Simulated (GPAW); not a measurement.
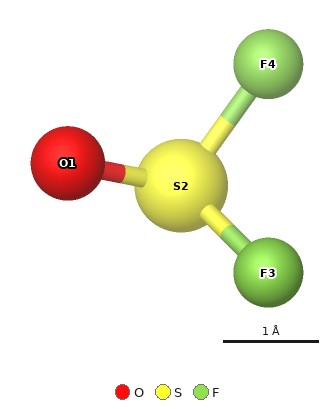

Figure 1. The input geometry (ball-and-stick view, seen at a tilt; atoms are numbered from 1 in the order of the input).

## Molecular dynamics, with input and output: SOF2 (part 1 of 2)

SOF2, SMILES O=S(F)F, computed with HCTH407/szp(dzp), scalar-relativistic datasets (GPAW 26.7.0).

The geometry comes from this level: PBE0-D4/def2-TZVP.

Output
```
DeprecationWarning: Use thermalize_momenta
Time[ps]      Etot[eV]     Epot[eV]     Ekin[eV]    T[K]
0.0000         -12.4535     -12.9134       0.4599   889.5
0.0020         -12.4592     -13.0324       0.5732  1108.7
0.0040         -12.4645     -13.1557       0.6913  1337.0
0.0060         -12.4650     -13.2025       0.7375  1426.3
0.0080         -12.4632     -13.1494       0.6862  1327.1
0.0100         -12.4600     -13.0230       0.5630  1089.0
0.0120         -12.4568     -12.8728       0.4160   804.5
0.0140         -12.4548     -12.7446       0.2899   560.6
0.0160         -12.4539     -12.6691       0.2152   416.2
0.0180         -12.4544     -12.6568       0.2024   391.4
0.0200         -12.4558     -12.7003       0.2445   472.9
0.0220         -12.4574     -12.7794       0.3221   622.9
0.0240         -12.4586     -12.8687       0.4101   793.2
0.0260         -12.4586     -12.9525       0.4939   955.3
0.0280         -12.4572     -13.0354       0.5782  1118.2
0.0300         -12.4582     -13.1305       0.6723  1300.3
0.0320         -12.4621     -13.2239       0.7619  1473.5
0.0340         -12.4646     -13.2647       0.8000  1547.4
0.0360         -12.4645     -13.2056       0.7411  1433.4
0.0380         -12.4604     -13.0450       0.5846  1130.6
0.0400         -12.4553     -12.8407       0.3854   745.3
0.0420         -12.4510     -12.6759       0.2249   435.0
0.0440         -12.4501     -12.6182       0.1682   325.3
0.0460         -12.4525     -12.6838       0.2313   447.3
0.0480         -12.4566     -12.8324       0.3758   726.9
0.0500         -12.4602     -12.9933       0.5331  1031.0
0.0520         -12.4625     -13.1021       0.6397  1237.2
0.0540         -12.4608     -13.1289       0.6681  1292.1
0.0560         -12.4588     -13.0942       0.6354  1228.9
0.0580         -12.4572     -13.0431       0.5860  1133.3
0.0600         -12.4578     -13.0112       0.5534  1070.4
0.0620         -12.4589     -12.9955       0.5365  1037.7
0.0640         -12.4601     -12.9709       0.5108   987.9
0.0660         -12.4592     -12.9234       0.4642   897.8
0.0680         -12.4574     -12.8647       0.4074   787.9
0.0700         -12.4552     -12.8203       0.3651   706.2
0.0720         -12.4546     -12.8157       0.3611   698.5
0.0740         -12.4555     -12.8616       0.4061   785.4
0.0760         -12.4572     -12.9533       0.4961   959.6
0.0780         -12.4600     -13.0678       0.6078  1175.6
0.0800         -12.4639     -13.1650       0.7011  1355.9
0.0820         -12.4668     -13.1945       0.7277  1407.4
0.0840         -12.4676     -13.1188       0.6512  1259.5
0.0860         -12.4624     -12.9406       0.4782   924.8
0.0880         -12.4559     -12.7331       0.2772   536.2
0.0900         -12.4528     -12.5950       0.1422   275.0
0.0920         -12.4540     -12.5775       0.1235   238.9
0.0940         -12.4569     -12.6642       0.2073   400.9
0.0960         -12.4592     -12.8117       0.3525   681.8
0.0980         -12.4610     -12.9793       0.5183  1002.4
0.1000         -12.4617     -13.1293       0.6676  1291.1
```

Trajectory as extended XYZ (Å, eV, eV/Å), 45 of the 51 frames kept, from step=0 to step=50
```
4
Properties=species:S:1:pos:R:3:forces:R:3 step=0 time_fs=0.0 energy=-12.91338 temperature=889.5
O     6.5568    5.0112    4.5000    3.6291   1.4137  -2.8058
S     5.4731    4.5184    5.2721   -2.3900  -3.7421  -0.9482
F     4.5000    5.7488    5.5182   -2.3037   2.6350   0.3619
F     5.9677    4.5000    6.7809    1.0964  -0.3618   3.2894
4
Properties=species:S:1:pos:R:3:forces:R:3 step=1 time_fs=2.0 energy=-13.03241 temperature=1108.7
O     6.5749    5.0134    4.5093    2.8456   0.9951  -2.4568
S     5.4641    4.5033    5.2559   -1.5656  -2.5558  -0.4950
F     4.4997    5.7534    5.5382   -2.1000   2.1337   0.1268
F     5.9680    4.5191    6.7802    0.8375  -0.6275   2.7736
4
Properties=species:S:1:pos:R:3:forces:R:3 step=2 time_fs=4.0 energy=-13.15573 temperature=1337.0
O     6.5998    5.0179    4.5126    1.5515   0.2997  -1.8164
S     5.4532    4.4851    5.2392   -0.3226  -0.9822  -0.1758
F     4.4951    5.7623    5.5585   -1.7587   1.4708  -0.1296
F     5.9701    4.5369    6.7852    0.5723  -0.8429   2.0573
4
Properties=species:S:1:pos:R:3:forces:R:3 step=3 time_fs=6.0 energy=-13.20246 temperature=1426.3
O     6.6285    5.0232    4.5116    0.1748  -0.4051  -1.1138
S     5.4419    4.4657    5.2222    0.9841   0.6283   0.1785
F     4.4869    5.7742    5.5785   -1.3522   0.7614  -0.3625
F     5.9733    4.5530    6.7943    0.3129  -1.0037   1.3418
4
Properties=species:S:1:pos:R:3:forces:R:3 step=5 time_fs=10.0 energy=-13.02303 temperature=1089.0
O     6.6842    5.0294    4.5028   -1.8314  -1.4136  -0.1825
S     5.4242    4.4308    5.1895    2.7259   3.0764   1.0187
F     4.4630    5.8013    5.6158   -0.6525  -0.4911  -0.8627
F     5.9811    4.5787    6.8193   -0.1671  -1.2638   0.0928
4
Properties=species:S:1:pos:R:3:forces:R:3 step=6 time_fs=12.0 energy=-12.87282 temperature=804.5
O     6.7065    5.0278    4.4972   -2.3895  -1.6307   0.0316
S     5.4198    4.4184    5.1746    3.1002   3.8655   1.4395
F     4.4488    5.8139    5.6321   -0.4035  -0.8924  -1.0640
F     5.9847    4.5878    6.8327   -0.2572  -1.3218  -0.3502
4
Properties=species:S:1:pos:R:3:forces:R:3 step=7 time_fs=14.0 energy=-12.74464 temperature=560.6
O     6.7229    5.0223    4.4917   -2.6583  -1.7107   0.1623
S     5.4192    4.4105    5.1615    3.2195   4.2829   1.8059
F     4.4336    5.8247    5.6462   -0.1626  -1.1987  -1.2634
F     5.9878    4.5942    6.8454   -0.3862  -1.3654  -0.6986
4
Properties=species:S:1:pos:R:3:forces:R:3 step=8 time_fs=16.0 energy=-12.66910 temperature=416.2
O     6.7330    5.0127    4.4866   -2.6643  -1.6573   0.1717
S     5.4224    4.4079    5.1506    3.0713   4.4155   2.1911
F     4.4182    5.8331    5.6578    0.0526  -1.4081  -1.3651
F     5.9901    4.5978    6.8566   -0.4437  -1.3578  -0.9713
4
Properties=species:S:1:pos:R:3:forces:R:3 step=9 time_fs=18.0 energy=-12.65678 temperature=391.4
O     6.7367    4.9991    4.4819   -2.4232  -1.4127   0.0869
S     5.4294    4.4105    5.1423    2.6525   4.3239   2.5933
F     4.4029    5.8386    5.6665    0.2908  -1.5350  -1.4452
F     5.9914    4.5987    6.8659   -0.5005  -1.3314  -1.1859
4
Properties=species:S:1:pos:R:3:forces:R:3 step=10 time_fs=20.0 energy=-12.70031 temperature=472.9
O     6.7345    4.9821    4.4774   -1.9282  -1.0931  -0.1494
S     5.4395    4.4184    5.1372    1.9645   4.0046   2.9969
F     4.3881    5.8410    5.6724    0.4968  -1.5932  -1.4814
F     5.9918    4.5969    6.8728   -0.5140  -1.2874  -1.3345
4
Properties=species:S:1:pos:R:3:forces:R:3 step=11 time_fs=22.0 energy=-12.77942 temperature=622.9
O     6.7276    4.9625    4.4726   -1.1686  -0.6387  -0.4436
S     5.4520    4.4310    5.1356    1.0276   3.4446   3.4032
F     4.3744    5.8401    5.6752    0.6982  -1.5958  -1.5277
F     5.9912    4.5924    6.8769   -0.4773  -1.1979  -1.4373
4
Properties=species:S:1:pos:R:3:forces:R:3 step=13 time_fs=26.0 energy=-12.95254 temperature=955.3
O     6.7078    4.9199    4.4587    0.8745   0.4696  -1.2990
S     5.4792    4.4679    5.1454   -1.4345   1.8816   4.1826
F     4.3515    5.8288    5.6716    0.9979  -1.4100  -1.4368
F     5.9871    4.5765    6.8764   -0.3131  -0.9222  -1.4285
4
Properties=species:S:1:pos:R:3:forces:R:3 step=14 time_fs=28.0 energy=-13.03539 temperature=1118.2
O     6.6999    4.8996    4.4476    1.7006   0.8953  -1.6686
S     5.4910    4.4903    5.1576   -2.4469   1.0575   4.2131
F     4.3430    5.8187    5.6653    1.0437  -1.2108  -1.3619
F     5.9840    4.5656    6.8717   -0.2049  -0.7573  -1.2501
4
Properties=species:S:1:pos:R:3:forces:R:3 step=15 time_fs=30.0 energy=-13.13054 temperature=1300.3
O     6.6960    4.8815    4.4324    1.9758   1.1068  -1.6827
S     5.4998    4.5139    5.1748   -2.9233   0.2311   3.7401
F     4.3365    5.8062    5.6563    1.0701  -0.8691  -1.1902
F     5.9805    4.5532    6.8645   -0.0039  -0.5479  -0.9348
4
Properties=species:S:1:pos:R:3:forces:R:3 step=16 time_fs=32.0 energy=-13.22393 temperature=1473.5
O     6.6969    4.8660    4.4132    1.6101   1.1319  -1.2490
S     5.5051    4.5379    5.1966   -2.6259  -0.4617   2.5775
F     4.3323    5.7919    5.6448    0.9286  -0.3930  -0.9214
F     5.9770    4.5396    6.8554    0.2213  -0.3211  -0.3835
4
Properties=species:S:1:pos:R:3:forces:R:3 step=17 time_fs=34.0 energy=-13.26469 temperature=1547.4
O     6.7017    4.8533    4.3909    0.7782   1.0559  -0.4795
S     5.5072    4.5612    5.2215   -1.8528  -1.2370   0.8075
F     4.3299    5.7767    5.6315    0.6634   0.2179  -0.6291
F     5.9739    4.5254    6.8455    0.4774  -0.1260   0.3183
4
Properties=species:S:1:pos:R:3:forces:R:3 step=18 time_fs=36.0 energy=-13.20562 temperature=1433.4
O     6.7083    4.8431    4.3676   -0.1610   0.9981   0.4061
S     5.5071    4.5831    5.2474   -0.8437  -2.0230  -1.2765
F     4.3289    5.7621    5.6169    0.3108   0.8831  -0.2667
F     5.9718    4.5109    6.8362    0.7638   0.0998   1.1900
4
Properties=species:S:1:pos:R:3:forces:R:3 step=19 time_fs=38.0 energy=-13.04500 temperature=1130.6
O     6.7146    4.8353    4.3451   -0.9818   0.9848   1.2382
S     5.5060    4.6025    5.2717    0.1400  -2.8520  -3.2632
F     4.3285    5.7492    5.6018   -0.1146   1.6034   0.0628
F     5.9713    4.4967    6.8294    1.0698   0.2458   2.0349
4
Properties=species:S:1:pos:R:3:forces:R:3 step=20 time_fs=40.0 energy=-12.84071 temperature=745.3
O     6.7185    4.8299    4.3257   -1.5184   0.9962   1.8585
S     5.5051    4.6185    5.2921    0.8722  -3.5493  -4.8328
F     4.3279    5.7396    5.5868   -0.5389   2.2412   0.3033
F     5.9729    4.4829    6.8267    1.3133   0.4225   2.7437
4
Properties=species:S:1:pos:R:3:forces:R:3 step=22 time_fs=44.0 energy=-12.61824 temperature=325.3
O     6.7147    4.8265    4.3012   -1.8294   1.0752   2.3416
S     5.5068    4.6370    5.3143    1.4960  -4.3760  -5.8405
F     4.3227    5.7348    5.5589   -0.9269   2.7834   0.5054
F     5.9843    4.4582    6.8387    1.4029   0.6321   3.0032
4
Properties=species:S:1:pos:R:3:forces:R:3 step=23 time_fs=46.0 energy=-12.68384 temperature=447.3
O     6.7062    4.8286    4.2972   -1.6560   1.0935   2.2218
S     5.5103    4.6385    5.3149    1.3229  -4.3089  -5.1999
F     4.3174    5.7408    5.5465   -0.7554   2.6098   0.4434
F     5.9943    4.4477    6.8539    1.2270   0.7053   2.5131
4
Properties=species:S:1:pos:R:3:forces:R:3 step=24 time_fs=48.0 energy=-12.83245 temperature=726.9
O     6.6937    4.8333    4.2986   -1.2452   1.1053   1.8925
S     5.5154    4.6348    5.3093    0.7946  -3.9823  -3.9516
F     4.3106    5.7521    5.5349   -0.4129   2.1753   0.3149
F     6.0068    4.4387    6.8742    0.9483   0.7625   1.7222
4
Properties=species:S:1:pos:R:3:forces:R:3 step=25 time_fs=50.0 energy=-12.99334 temperature=1031.0
O     6.6782    4.8407    4.3046   -0.6234   1.1273   1.3097
S     5.5214    4.6263    5.2989   -0.0477  -3.4748  -2.3299
F     4.3029    5.7678    5.5240    0.0794   1.5514   0.1996
F     6.0212    4.4312    6.8980    0.6055   0.8307   0.7891
4
Properties=species:S:1:pos:R:3:forces:R:3 step=26 time_fs=52.0 energy=-13.10214 temperature=1237.2
O     6.6612    4.8509    4.3138    0.1877   1.1731   0.5834
S     5.5274    4.6137    5.2857   -1.0643  -2.8646  -0.5676
F     4.2954    5.7867    5.5136    0.5628   0.8432   0.0366
F     6.0369    4.4254    6.9234    0.2620   0.8012  -0.1650
4
Properties=species:S:1:pos:R:3:forces:R:3 step=27 time_fs=54.0 energy=-13.12890 temperature=1292.1
O     6.6446    4.8638    4.3243    1.0572   1.2537  -0.2548
S     5.5321    4.5976    5.2719   -2.1123  -2.2598   1.1675
F     4.2891    5.8072    5.5031    0.9886   0.1937  -0.0657
F     6.0531    4.4212    6.9485   -0.0481   0.7512  -0.9041
4
Properties=species:S:1:pos:R:3:forces:R:3 step=28 time_fs=56.0 energy=-13.09420 temperature=1228.9
O     6.6306    4.8798    4.3342    1.7978   1.3364  -0.9567
S     5.5343    4.5787    5.2594   -2.9496  -1.6736   2.5437
F     4.2847    5.8282    5.4926    1.3222  -0.4033  -0.1192
F     6.0691    4.4185    6.9718   -0.2960   0.7099  -1.4589
4
Properties=species:S:1:pos:R:3:forces:R:3 step=30 time_fs=60.0 energy=-13.01121 temperature=1070.4
O     6.6163    4.9214    4.3463    1.8278   1.0652  -1.1506
S     5.5276    4.5358    5.2446   -2.8581  -0.2149   3.5004
F     4.2844    5.8668    5.4707    1.6365  -1.2137  -0.1728
F     6.0991    4.4173    7.0086   -0.5830   0.4743  -2.1074
```

Time and hardware: the GPAW run behind this (4 atoms in its input) took 5.4 min on one thread of Intel Xeon 6975P-C (Granite Rapids). The host was shared, so the time is rough.
